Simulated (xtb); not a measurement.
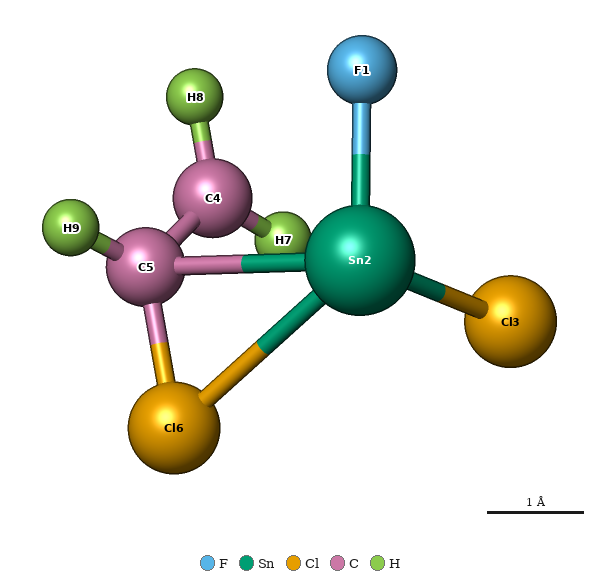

**Figure 1.** The input geometry (ball-and-stick view, seen on its broad side; atoms are numbered from 1 in the order of the input). Sticks mark near contacts. Bond lengths as drawn: Cl–Sn 2.43 to 2.84 Å, C–C 1.33 Å, C–Cl 1.73 Å, C–H 1.08 Å, C–Sn 2.62 Å and F–Sn 1.99 Å.

C₂H₃Cl₂FSn: frequency calculation (part 1 of 2)

System: C₂H₃Cl₂FSn.
Method: GFN1-xTB (xtb 6.7.1 later snapshot).

The geometry was optimised with GFN1-xTB.

Input file (input.xyz)
```
9

F     -0.559744    -1.535821     1.702334
Sn     0.233629     0.293754     1.744425
Cl    -1.763744     1.646870     1.437908
C     -0.314742    -0.340523    -0.913130
C      0.961434    -0.012325    -0.752017
Cl     1.465176     1.609380    -0.446569
H     -1.103958     0.393157    -0.943025
H     -0.598535    -1.370901    -1.066798
H      1.768885    -0.729891    -0.780328
```

File xcontrol
```
$chrg 0
$spin 0
$end
```

Launched with:
```bash
xtb input.xyz -I xcontrol --gfn 1 --hess > input.out 2> xtb.err
```

Log
```
* xtb version 6.7.1
   ID    Z sym.   atoms
    1    9 F      1
    2   50 Sn     2
    3   17 Cl     3, 6
    4    6 C      4, 5
    5    1 H      7-9

           -------------------------------------------------
          |                Calculation Setup                |
           -------------------------------------------------

          program call               : xtb input.xyz -I xcontrol --gfn 1 --hess
          coordinate file            : input.xyz
          omp threads                :                     1

molecular fragmentation (1/2 indicates fragments):
111111121
# atoms in fragment 1/2:     8     1
 fragment masses (1/2) :      234.65        1.01
CMA distance (Bohr)    :   5.517
constraining FC (au)   :  0.0500

           -------------------------------------------------
          |                 G F N 1 - x T B                 |
           -------------------------------------------------

      * Hamiltonian:
        H0-scaling (s, p, d)           1.850000    2.250000    2.000000
        zeta-weighting                 0.000000
      * Dispersion:
        s8                             2.400000
        a1                             0.630000
        a2                             5.000000
        s9                             0.000000
      * Repulsion:
        kExp                           1.500000
        rExp                           1.000000
      * Coulomb:
        alpha                          2.000000
        third order                    atomic
        anisotropic                    false
      * Halogen bond correction:
        rad-scale                      1.300000
        damping                        0.440000

          ...................................................
          :                      SETUP                      :
          :.................................................:
          :  # basis functions                  48          :
          :  # atomic orbitals                  45          :
          :  # shells                           21          :
          :  # electrons                        36          :
          :  # halogen bonds                     0          :
          :  max. iterations                   250          :
          :  Hamiltonian                  GFN1-xTB          :
          :  restarted?                      false          :
          :  GBSA solvation                  false          :
          :  PC potential                    false          :
          :  electronic temp.          300.0000000     K    :
          :  accuracy                    1.0000000          :
          :  -> integral cutoff          0.2500000E+02      :
          :  -> integral neglect         0.1000000E-07      :
          :  -> SCF convergence          0.1000000E-05 Eh   :
          :  -> wf. convergence          0.2000000E-04 e    :
          :  Broyden damping             0.4000000          :
          :  net charge                          0          :
          :  unpaired electrons                  0          :
          ...................................................

 iter      E             dE          RMSdq      gap      omega  full diag
   1    -22.1191544 -0.221192E+02  0.677E+00    4.40       0.0  T
   2    -22.1657105 -0.465560E-01  0.429E+00    4.24       1.0  T
   3    -22.1649132  0.797233E-03  0.122E+00    3.85       1.0  T
   4    -22.1673478 -0.243452E-02  0.125E-01    3.84       1.0  T
   5    -22.1674820 -0.134227E-03  0.465E-02    3.92       1.0  T
   6    -22.1674876 -0.557718E-05  0.508E-03    3.93       6.6  T
   7    -22.1674876 -0.647193E-07  0.101E-03    3.93      33.0  T
   8    -22.1674876 -0.334901E-08  0.255E-04    3.94     130.6  T
   9    -22.1674876 -0.924842E-10  0.486E-05    3.94     685.2  T
  10    -22.1674876 -0.108216E-10  0.339E-05    3.94     983.5  T

   *** convergence criteria satisfied after 10 iterations ***

         #    Occupation            Energy/Eh            Energy/eV
      -------------------------------------------------------------
         1        2.0000           -0.9738844             -26.5007
       ...           ...                  ...                  ...
        12        2.0000           -0.4890535             -13.3078
        13        2.0000           -0.4849002             -13.1948
        14        2.0000           -0.4771165             -12.9830
        15        2.0000           -0.4662778             -12.6881
        16        2.0000           -0.4569286             -12.4337
        17        2.0000           -0.4555842             -12.3971
        18        2.0000           -0.4460045             -12.1364 (HOMO)
        19                         -0.3013832              -8.2011 (LUMO)
        20                         -0.2332011              -6.3457
        21                         -0.2257341              -6.1425
        22                         -0.2022417              -5.5033
        23                         -0.1764928              -4.8026
       ...                                ...                  ...
        45                          0.5372452              14.6192
      -------------------------------------------------------------
                  HL-Gap            0.1446213 Eh            3.9353 eV
             Fermi-level           -0.3736939 Eh          -10.1687 eV

 SCC (total)                   0 d,  0 h,  0 min,  0.016 sec
 SCC setup                      ...        0 min,  0.000 sec (  0.624%)
 Dispersion                     ...        0 min,  0.000 sec (  0.314%)
 classical contributions        ...        0 min,  0.000 sec (  0.060%)
 integral evaluation            ...        0 min,  0.003 sec ( 22.102%)
 iterations                     ...        0 min,  0.006 sec ( 35.434%)
 molecular gradient             ...        0 min,  0.006 sec ( 40.152%)
 printout                       ...        0 min,  0.000 sec (  1.208%)

         :::::::::::::::::::::::::::::::::::::::::::::::::::::
         ::                     SUMMARY                     ::
         :::::::::::::::::::::::::::::::::::::::::::::::::::::
         :: total energy             -22.058542508870 Eh    ::
         :: gradient norm              0.000027925375 Eh/a0 ::
         :: HOMO-LUMO gap              3.935345370648 eV    ::
         ::.................................................::
         :: SCC energy               -22.167487637323 Eh    ::
         :: -> electrostatic           0.052876137501 Eh    ::
         :: repulsion energy           0.113327338446 Eh    ::
         :: dispersion energy         -0.004382209993 Eh    ::
         :: halogen bond corr.         0.000000000000 Eh    ::
         :: add. restraining           0.000000000000 Eh    ::
         :: total charge              -0.000000000000 e     ::
         :::::::::::::::::::::::::::::::::::::::::::::::::::::

           -------------------------------------------------
          |                Numerical Hessian                |
           -------------------------------------------------
step length          :   0.00500
SCC accuracy         :   0.30000
Hessian scale factor :   1.00000
frozen atoms in %    :   0.00000    0
RMS gradient         :   0.00003
estimated CPU  time      0.01 min

writing file <hessian>, containing the non-mass-weighted Hessian matrix in atomic units (Eₕ/Bohr²).

 projected vibrational frequencies (cm⁻¹)
eigval :       -0.00    -0.00    -0.00    -0.00     0.00     0.00
eigval :       42.78    72.57    91.81   103.27   155.42   168.57
eigval :      211.18   320.10   375.78   444.04   611.84   740.80
eigval :      854.70   968.08   999.49  1234.58  1339.68  1628.43
eigval :     3123.07  3132.68  3191.27
           -------------------------------------------------
          |                Property Printout                |
           -------------------------------------------------

    * Orbital Energies and Occupations

         #    Occupation            Energy/Eh            Energy/eV
      -------------------------------------------------------------
         1        2.0000           -0.9738846             -26.5007
       ...           ...                  ...                  ...
         6        2.0000           -0.6434595             -17.5094
         7        2.0000           -0.6033342             -16.4176
         8        2.0000           -0.5699788             -15.5099
         9        2.0000           -0.5447481             -14.8234
        10        2.0000           -0.5293182             -14.4035
        11        2.0000           -0.4972963             -13.5321
        12        2.0000           -0.4890535             -13.3078
        13        2.0000           -0.4849003             -13.1948
        14        2.0000           -0.4771166             -12.9830
        15        2.0000           -0.4662777             -12.6881
        16        2.0000           -0.4569287             -12.4337
        17        2.0000           -0.4555842             -12.3971
        18        2.0000           -0.4460046             -12.1364 (HOMO)
        19                         -0.3013830              -8.2010 (LUMO)
        20                         -0.2332012              -6.3457
        21                         -0.2257340              -6.1425
        22                         -0.2022419              -5.5033
        23                         -0.1764930              -4.8026
        24                         -0.1293278              -3.5192
        25                         -0.1217614              -3.3133
        26                         -0.0913246              -2.4851
        27                         -0.0876135              -2.3841
        28                         -0.0850716              -2.3149
        29                         -0.0724338              -1.9710
       ...                                ...                  ...
        45                          0.5372455              14.6192
      -------------------------------------------------------------
                  HL-Gap            0.1446217 Eh            3.9354 eV
             Fermi-level           -0.3736938 Eh          -10.1687 eV

  Mulliken/CM5 charges         n(s)   n(p)   n(d)
     1     -0.42238 -0.44809   1.831  5.592  0.000
     2      0.56362  0.59272   1.995  1.091  0.351
     3     -0.35163 -0.35757   1.943  5.413 -0.005
     4     -0.04280 -0.14544   1.072  2.970  0.000
     5      0.07288  0.01446   1.089  2.838  0.000
     6     -0.00869 -0.01496   1.946  5.073 -0.010
     7      0.06475  0.12224   0.935  0.000  0.000
     8      0.07606  0.13072   0.924  0.000  0.000
     9      0.04820  0.10591   0.952  0.000  0.000
```

The xtb run behind this (9 atoms in its input) took 0.75 s of wall time on one thread of Arm Neoverse N1. The host was shared with other jobs, which can slow a run.
